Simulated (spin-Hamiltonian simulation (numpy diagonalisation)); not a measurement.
# Fe³⁺: spin levels against field

Levels of a spin Hamiltonian for Fe³⁺ with the field along x. Spin S = 5/2; g = 2.0189, 2.0161 and 2.0159 along x, y and z; no zero-field splitting.

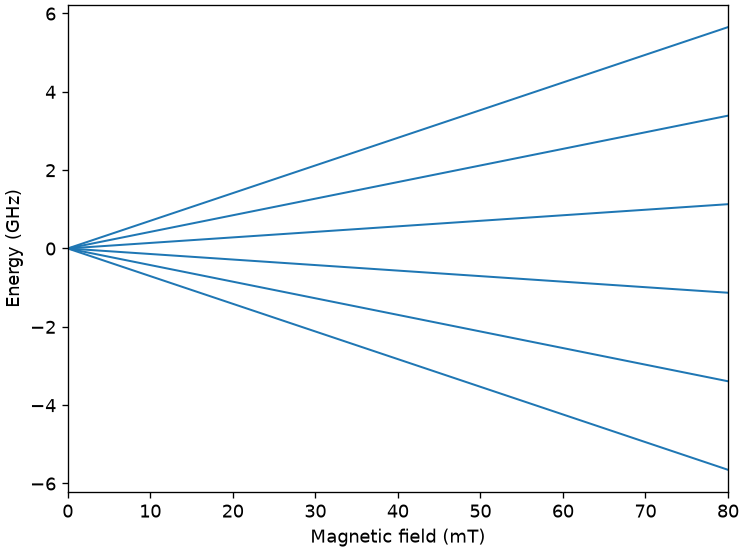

The diagram has 6 levels: 2S + 1 = 6 for the electron spin; the nucleus is left out. At zero field they coincide. No allowed transition of 9.5 GHz occurs in this range of field.

Unless a measurement is named, the values are calculated.
